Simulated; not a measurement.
## Molecular dynamics of SiHF$_{3}$ (part 1 of 3)

- system: SiHF$_{3}$
- method: RKS B3LYP-D4/def2-SVP

It belongs to a series of runs on one base structure; here: dynamics from the start. Figures and captions count atoms from 1; the log counts them from 0 in places.

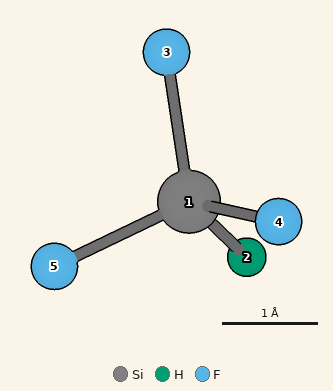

Figure 1. The starting structure (ball-and-stick view, seen at a tilt; atoms are numbered from 1 in the order of the input). Bond lengths as drawn: F–Si 1.60 Å and H–Si 1.46 Å.

**Input**
```yaml
crystal:
  periodic: [false, false, false]
  atoms:
    - { symbol: Si, position_ang: [0.00027, 0.0, 0.024614] }
    - { symbol: H, position_ang: [0.000132, 0.0, 1.488593] }
    - { symbol: F, position_ang: [1.497501, 0.0, -0.547038] }
    - { symbol: F, position_ang: [-0.748152, 1.296586, -0.547334] }
    - { symbol: F, position_ang: [-0.748152, -1.296586, -0.547334] }
basis:
  gaussian: { orbitals: def2-SVP }
hamiltonian:
  xc: b3lyp
  dispersion: d4
md:
  timestep: 1.0
  n_steps: 166
  ensemble: nve
  temperature: 700.0
  initial_velocities: maxwell_boltzmann
  seed: 317245
  masses: [{ species: H, mass: 3.016 }]
```

Machine: 1 thread of Arm Neoverse V2, 24 GiB of memory available, shared host.

Launch command:
```bash
dft run input.yaml --threads 1 --pin off --max-ram 2048MiB --backend cpu --events-out ev --progress --plain --runs-dir out
```

**The program's output**
```
Engine: dft, aarch64-unknown-linux-gnu
Functional definition: B3LYP
  parameter a0 = 0.2
  parameter ax = 0.72
  parameter ac = 0.81
  exchange = (1 - a0 - ax)*slater_x + ax*b88_x + a0*exact_x
  correlation = (1 - ac)*vwn_rpa_c + ac*lyp_c
633 factors; integrals over basis functions are off by at most 6.8e-4 eV
mean field evaluation 1: about -16037.3004 eV, gradient 4.9e1 eV
mean field evaluation 2: about -16032.3405 eV, gradient 7.7e1 eV
mean field evaluation 4: about -16040.8635 eV, gradient 2.4e-1 eV
mean field evaluation 8: about -16040.8696 eV, gradient 1.6e-3 eV
mean field -16040.86964176 eV, -589.4910864427 hartree, gradient 5.9e-5 eV, S^2 0.000000; 0 other end points of the search recorded, 0 dependent functions left out
the calculation of the forces begins
reference -16040.86981495 eV, -589.4910928075 hartree; 21, 21 occupied and 44, 44 virtual orbitals, 633 factors
md step     0: t =     0.00 fs  T =   700.0 K  F+E_penalty+E_count = -16040.98581199 eV  E_kin = 0.271446 eV  conserved = -16040.71436600 eV  (22 SCF iters)
these checks for a lower state are left out or cut short: starts, cluster_reference, orbital_swaps, neighbouring_geometries, increment
633 factors; integrals over basis functions are off by at most 6.9e-4 eV
mean field evaluation 16: about -16040.8636 eV, gradient 4.7e-2 eV
mean field -16040.86362771 eV, -589.4908654306 hartree, gradient 6.3e-5 eV, S^2 0.000000; 0 other end points of the search recorded, 0 dependent functions left out
the calculation of the forces begins
reference -16040.86380101 eV, -589.4908717990 hartree; 21, 21 occupied and 44, 44 virtual orbitals, 633 factors
md step     1: t =     1.00 fs  T =   684.6 K  F+E_penalty+E_count = -16040.97980056 eV  E_kin = 0.265456 eV  conserved = -16040.71434433 eV  (23 SCF iters, 3 dispersion substeps)
[... from here on the SCF iterations and repeated set-up lines of each step are left out, up to the last step ...]
md step     2: t =     2.00 fs  T =   639.4 K  F+E_penalty+E_count = -16040.96214651 eV  E_kin = 0.247930 eV  conserved = -16040.71421687 eV  (22 SCF iters, 3 dispersion substeps)
md step     3: t =     3.00 fs  T =   569.9 K  F+E_penalty+E_count = -16040.93498544 eV  E_kin = 0.220990 eV  conserved = -16040.71399573 eV  (22 SCF iters, 3 dispersion substeps)
md step     4: t =     4.00 fs  T =   485.3 K  F+E_penalty+E_count = -16040.90190699 eV  E_kin = 0.188195 eV  conserved = -16040.71371165 eV  (22 SCF iters, 3 dispersion substeps)
md step     5: t =     5.00 fs  T =   397.3 K  F+E_penalty+E_count = -16040.86746006 eV  E_kin = 0.154049 eV  conserved = -16040.71341137 eV  (22 SCF iters, 3 dispersion substeps)
md step     6: t =     6.00 fs  T =   317.9 K  F+E_penalty+E_count = -16040.83641765 eV  E_kin = 0.123268 eV  conserved = -16040.71314928 eV  (22 SCF iters, 3 dispersion substeps)
md step     7: t =     7.00 fs  T =   257.7 K  F+E_penalty+E_count = -16040.81292432 eV  E_kin = 0.099948 eV  conserved = -16040.71297608 eV  (22 SCF iters, 3 dispersion substeps)
md step     8: t =     8.00 fs  T =   223.8 K  F+E_penalty+E_count = -16040.79971253 eV  E_kin = 0.086788 eV  conserved = -16040.71292467 eV  (23 SCF iters, 3 dispersion substeps)
md step     9: t =     9.00 fs  T =   218.2 K  F+E_penalty+E_count = -16040.79759781 eV  E_kin = 0.084598 eV  conserved = -16040.71300015 eV  (24 SCF iters, 3 dispersion substeps)
md step    10: t =    10.00 fs  T =   237.8 K  F+E_penalty+E_count = -16040.80540061 eV  E_kin = 0.092222 eV  conserved = -16040.71317840 eV  (24 SCF iters, 3 dispersion substeps)
md step    11: t =    11.00 fs  T =   275.7 K  F+E_penalty+E_count = -16040.82031517 eV  E_kin = 0.106901 eV  conserved = -16040.71341408 eV  (24 SCF iters, 3 dispersion substeps)
md step    12: t =    12.00 fs  T =   322.2 K  F+E_penalty+E_count = -16040.83860446 eV  E_kin = 0.124949 eV  conserved = -16040.71365528 eV  (24 SCF iters, 3 dispersion substeps)
md step    13: t =    13.00 fs  T =   367.6 K  F+E_penalty+E_count = -16040.85640462 eV  E_kin = 0.142547 eV  conserved = -16040.71385767 eV  (24 SCF iters, 3 dispersion substeps)
md step    14: t =    14.00 fs  T =   403.4 K  F+E_penalty+E_count = -16040.87041944 eV  E_kin = 0.156425 eV  conserved = -16040.71399472 eV  (24 SCF iters, 3 dispersion substeps)
md step    15: t =    15.00 fs  T =   423.7 K  F+E_penalty+E_count = -16040.87835292 eV  E_kin = 0.164294 eV  conserved = -16040.71405879 eV  (22 SCF iters, 3 dispersion substeps)
md step    16: t =    16.00 fs  T =   425.5 K  F+E_penalty+E_count = -16040.87904606 eV  E_kin = 0.164989 eV  conserved = -16040.71405749 eV  (23 SCF iters, 3 dispersion substeps)
md step    17: t =    17.00 fs  T =   408.4 K  F+E_penalty+E_count = -16040.87237923 eV  E_kin = 0.158373 eV  conserved = -16040.71400579 eV  (22 SCF iters, 3 dispersion substeps)
md step    18: t =    18.00 fs  T =   374.3 K  F+E_penalty+E_count = -16040.85905896 eV  E_kin = 0.145142 eV  conserved = -16040.71391704 eV  (23 SCF iters, 3 dispersion substeps)
md step    19: t =    19.00 fs  T =   326.5 K  F+E_penalty+E_count = -16040.84040945 eV  E_kin = 0.126608 eV  conserved = -16040.71380162 eV  (23 SCF iters, 3 dispersion substeps)
md step    20: t =    20.00 fs  T =   269.6 K  F+E_penalty+E_count = -16040.81822047 eV  E_kin = 0.104556 eV  conserved = -16040.71366433 eV  (22 SCF iters, 3 dispersion substeps)
md step    21: t =    21.00 fs  T =   209.2 K  F+E_penalty+E_count = -16040.79465311 eV  E_kin = 0.081142 eV  conserved = -16040.71351076 eV  (23 SCF iters, 3 dispersion substeps)
md step    22: t =    22.00 fs  T =   151.6 K  F+E_penalty+E_count = -16040.77213490 eV  E_kin = 0.058784 eV  conserved = -16040.71335138 eV  (23 SCF iters, 3 dispersion substeps)
md step    23: t =    23.00 fs  T =   103.1 K  F+E_penalty+E_count = -16040.75318476 eV  E_kin = 0.039982 eV  conserved = -16040.71320284 eV  (24 SCF iters, 3 dispersion substeps)
md step    24: t =    24.00 fs  T =    69.8 K  F+E_penalty+E_count = -16040.74014608 eV  E_kin = 0.027061 eV  conserved = -16040.71308548 eV  (24 SCF iters, 3 dispersion substeps)
md step    25: t =    25.00 fs  T =    56.3 K  F+E_penalty+E_count = -16040.73486415 eV  E_kin = 0.021845 eV  conserved = -16040.71301907 eV  (21 SCF iters, 3 dispersion substeps)
md step    26: t =    26.00 fs  T =    65.4 K  F+E_penalty+E_count = -16040.73838135 eV  E_kin = 0.025365 eV  conserved = -16040.71301629 eV  (21 SCF iters, 3 dispersion substeps)
md step    27: t =    27.00 fs  T =    97.1 K  F+E_penalty+E_count = -16040.75073532 eV  E_kin = 0.037655 eV  conserved = -16040.71308001 eV  (21 SCF iters, 3 dispersion substeps)
md step    28: t =    28.00 fs  T =   148.8 K  F+E_penalty+E_count = -16040.77091098 eV  E_kin = 0.057708 eV  conserved = -16040.71320267 eV  (24 SCF iters, 3 dispersion substeps)
md step    29: t =    29.00 fs  T =   215.6 K  F+E_penalty+E_count = -16040.79695593 eV  E_kin = 0.083587 eV  conserved = -16040.71336859 eV  (23 SCF iters, 3 dispersion substeps)
md step    30: t =    30.00 fs  T =   290.6 K  F+E_penalty+E_count = -16040.82622706 eV  E_kin = 0.112670 eV  conserved = -16040.71355731 eV  (23 SCF iters, 3 dispersion substeps)
md step    31: t =    31.00 fs  T =   366.1 K  F+E_penalty+E_count = -16040.85571624 eV  E_kin = 0.141969 eV  conserved = -16040.71374705 eV  (23 SCF iters, 3 dispersion substeps)
md step    32: t =    32.00 fs  T =   434.5 K  F+E_penalty+E_count = -16040.88240256 eV  E_kin = 0.168486 eV  conserved = -16040.71391699 eV  (22 SCF iters, 3 dispersion substeps)
md step    33: t =    33.00 fs  T =   488.8 K  F+E_penalty+E_count = -16040.90359315 eV  E_kin = 0.189544 eV  conserved = -16040.71404876 eV  (23 SCF iters, 3 dispersion substeps)
md step    34: t =    34.00 fs  T =   523.8 K  F+E_penalty+E_count = -16040.91722831 eV  E_kin = 0.203102 eV  conserved = -16040.71412675 eV  (22 SCF iters, 3 dispersion substeps)
md step    35: t =    35.00 fs  T =   536.4 K  F+E_penalty+E_count = -16040.92213315 eV  E_kin = 0.207995 eV  conserved = -16040.71413781 eV  (22 SCF iters, 3 dispersion substeps)
md step    36: t =    36.00 fs  T =   526.4 K  F+E_penalty+E_count = -16040.91820251 eV  E_kin = 0.204124 eV  conserved = -16040.71407869 eV  (23 SCF iters, 3 dispersion substeps)
md step    37: t =    37.00 fs  T =   496.5 K  F+E_penalty+E_count = -16040.90646970 eV  E_kin = 0.192518 eV  conserved = -16040.71395180 eV  (23 SCF iters, 3 dispersion substeps)
md step    38: t =    38.00 fs  T =   452.0 K  F+E_penalty+E_count = -16040.88904606 eV  E_kin = 0.175276 eV  conserved = -16040.71377052 eV  (23 SCF iters, 3 dispersion substeps)
md step    39: t =    39.00 fs  T =   400.6 K  F+E_penalty+E_count = -16040.86889165 eV  E_kin = 0.155333 eV  conserved = -16040.71355902 eV  (23 SCF iters, 3 dispersion substeps)
md step    40: t =    40.00 fs  T =   350.9 K  F+E_penalty+E_count = -16040.84942207 eV  E_kin = 0.136072 eV  conserved = -16040.71334961 eV  (23 SCF iters, 3 dispersion substeps)
md step    41: t =    41.00 fs  T =   311.6 K  F+E_penalty+E_count = -16040.83399172 eV  E_kin = 0.120814 eV  conserved = -16040.71317787 eV  (23 SCF iters, 3 dispersion substeps)
md step    42: t =    42.00 fs  T =   289.5 K  F+E_penalty+E_count = -16040.82533449 eV  E_kin = 0.112259 eV  conserved = -16040.71307544 eV  (23 SCF iters, 3 dispersion substeps)
md step    43: t =    43.00 fs  T =   288.8 K  F+E_penalty+E_count = -16040.82507294 eV  E_kin = 0.112010 eV  conserved = -16040.71306269 eV  (23 SCF iters, 3 dispersion substeps)
md step    44: t =    44.00 fs  T =   310.1 K  F+E_penalty+E_count = -16040.83340739 eV  E_kin = 0.120264 eV  conserved = -16040.71314341 eV  (23 SCF iters, 3 dispersion substeps)
md step    45: t =    45.00 fs  T =   350.1 K  F+E_penalty+E_count = -16040.84906320 eV  E_kin = 0.135760 eV  conserved = -16040.71330361 eV  (24 SCF iters, 3 dispersion substeps)
md step    46: t =    46.00 fs  T =   402.3 K  F+E_penalty+E_count = -16040.86951334 eV  E_kin = 0.155998 eV  conserved = -16040.71351496 eV  (24 SCF iters, 3 dispersion substeps)
md step    47: t =    47.00 fs  T =   458.2 K  F+E_penalty+E_count = -16040.89142363 eV  E_kin = 0.177683 eV  conserved = -16040.71374107 eV  (23 SCF iters, 3 dispersion substeps)
md step    48: t =    48.00 fs  T =   508.7 K  F+E_penalty+E_count = -16040.91121982 eV  E_kin = 0.197273 eV  conserved = -16040.71394638 eV  (22 SCF iters, 3 dispersion substeps)
md step    49: t =    49.00 fs  T =   545.5 K  F+E_penalty+E_count = -16040.92565373 eV  E_kin = 0.211553 eV  conserved = -16040.71410057 eV  (23 SCF iters, 3 dispersion substeps)
md step    50: t =    50.00 fs  T =   562.4 K  F+E_penalty+E_count = -16040.93227758 eV  E_kin = 0.218094 eV  conserved = -16040.71418341 eV  (22 SCF iters, 3 dispersion substeps)
md step    51: t =    51.00 fs  T =   555.9 K  F+E_penalty+E_count = -16040.92976510 eV  E_kin = 0.215579 eV  conserved = -16040.71418609 eV  (22 SCF iters, 3 dispersion substeps)
md step    52: t =    52.00 fs  T =   525.9 K  F+E_penalty+E_count = -16040.91806007 eV  E_kin = 0.203950 eV  conserved = -16040.71410987 eV  (22 SCF iters, 3 dispersion substeps)
md step    53: t =    53.00 fs  T =   475.5 K  F+E_penalty+E_count = -16040.89835729 eV  E_kin = 0.184391 eV  conserved = -16040.71396589 eV  (23 SCF iters, 3 dispersion substeps)
md step    54: t =    54.00 fs  T =   410.4 K  F+E_penalty+E_count = -16040.87292473 eV  E_kin = 0.159151 eV  conserved = -16040.71377381 eV  (24 SCF iters, 3 dispersion substeps)
md step    55: t =    55.00 fs  T =   338.4 K  F+E_penalty+E_count = -16040.84478573 eV  E_kin = 0.131225 eV  conserved = -16040.71356099 eV  (24 SCF iters, 3 dispersion substeps)
md step    56: t =    56.00 fs  T =   268.0 K  F+E_penalty+E_count = -16040.81728954 eV  E_kin = 0.103931 eV  conserved = -16040.71335853 eV  (24 SCF iters, 3 dispersion substeps)
md step    57: t =    57.00 fs  T =   207.4 K  F+E_penalty+E_count = -16040.79362734 eV  E_kin = 0.080432 eV  conserved = -16040.71319512 eV  (25 SCF iters, 3 dispersion substeps)
md step    58: t =    58.00 fs  T =   163.2 K  F+E_penalty+E_count = -16040.77637866 eV  E_kin = 0.063286 eV  conserved = -16040.71309259 eV  (24 SCF iters, 3 dispersion substeps)
md step    59: t =    59.00 fs  T =   139.5 K  F+E_penalty+E_count = -16040.76717314 eV  E_kin = 0.054113 eV  conserved = -16040.71306017 eV  (24 SCF iters, 3 dispersion substeps)
md step    60: t =    60.00 fs  T =   137.8 K  F+E_penalty+E_count = -16040.76653847 eV  E_kin = 0.053444 eV  conserved = -16040.71309467 eV  (24 SCF iters, 3 dispersion substeps)
md step    61: t =    61.00 fs  T =   156.7 K  F+E_penalty+E_count = -16040.77394176 eV  E_kin = 0.060758 eV  conserved = -16040.71318339 eV  (24 SCF iters, 3 dispersion substeps)
md step    62: t =    62.00 fs  T =   192.6 K  F+E_penalty+E_count = -16040.78797716 eV  E_kin = 0.074667 eV  conserved = -16040.71330980 eV  (24 SCF iters, 3 dispersion substeps)
md step    63: t =    63.00 fs  T =   240.2 K  F+E_penalty+E_count = -16040.80661904 eV  E_kin = 0.093161 eV  conserved = -16040.71345813 eV  (24 SCF iters, 3 dispersion substeps)
md step    64: t =    64.00 fs  T =   293.6 K  F+E_penalty+E_count = -16040.82747220 eV  E_kin = 0.113857 eV  conserved = -16040.71361490 eV  (24 SCF iters, 3 dispersion substeps)
md step    65: t =    65.00 fs  T =   346.1 K  F+E_penalty+E_count = -16040.84799479 eV  E_kin = 0.134227 eV  conserved = -16040.71376770 eV  (22 SCF iters, 3 dispersion substeps)
md step    66: t =    66.00 fs  T =   391.5 K  F+E_penalty+E_count = -16040.86571076 eV  E_kin = 0.151808 eV  conserved = -16040.71390279 eV  (22 SCF iters, 3 dispersion substeps)
md step    67: t =    67.00 fs  T =   424.0 K  F+E_penalty+E_count = -16040.87844250 eV  E_kin = 0.164438 eV  conserved = -16040.71400471 eV  (22 SCF iters, 3 dispersion substeps)
md step    68: t =    68.00 fs  T =   439.7 K  F+E_penalty+E_count = -16040.88456865 eV  E_kin = 0.170512 eV  conserved = -16040.71405693 eV  (22 SCF iters, 3 dispersion substeps)
md step    69: t =    69.00 fs  T =   436.4 K  F+E_penalty+E_count = -16040.88328169 eV  E_kin = 0.169235 eV  conserved = -16040.71404626 eV  (22 SCF iters, 3 dispersion substeps)
md step    70: t =    70.00 fs  T =   414.7 K  F+E_penalty+E_count = -16040.87478893 eV  E_kin = 0.160822 eV  conserved = -16040.71396738 eV  (22 SCF iters, 3 dispersion substeps)
md step    71: t =    71.00 fs  T =   378.0 K  F+E_penalty+E_count = -16040.86039561 eV  E_kin = 0.146571 eV  conserved = -16040.71382444 eV  (22 SCF iters, 3 dispersion substeps)
md step    72: t =    72.00 fs  T =   332.1 K  F+E_penalty+E_count = -16040.84242829 eV  E_kin = 0.128795 eV  conserved = -16040.71363285 eV  (23 SCF iters, 3 dispersion substeps)
md step    73: t =    73.00 fs  T =   285.1 K  F+E_penalty+E_count = -16040.82397603 eV  E_kin = 0.110557 eV  conserved = -16040.71341914 eV  (24 SCF iters, 3 dispersion substeps)
md step    74: t =    74.00 fs  T =   245.6 K  F+E_penalty+E_count = -16040.80845850 eV  E_kin = 0.095240 eV  conserved = -16040.71321823 eV  (24 SCF iters, 3 dispersion substeps)
md step    75: t =    75.00 fs  T =   221.8 K  F+E_penalty+E_count = -16040.79906963 eV  E_kin = 0.086002 eV  conserved = -16040.71306770 eV  (23 SCF iters, 3 dispersion substeps)
md step    76: t =    76.00 fs  T =   219.7 K  F+E_penalty+E_count = -16040.79818696 eV  E_kin = 0.085187 eV  conserved = -16040.71299998 eV  (23 SCF iters, 3 dispersion substeps)
```

The B3LYP-D4/def2-SVP dynamics run behind this (5 atoms in its input) needed 3.8 min of wall time on one thread of Arm Neoverse V2. The machine was shared with other jobs. The program was a development build.
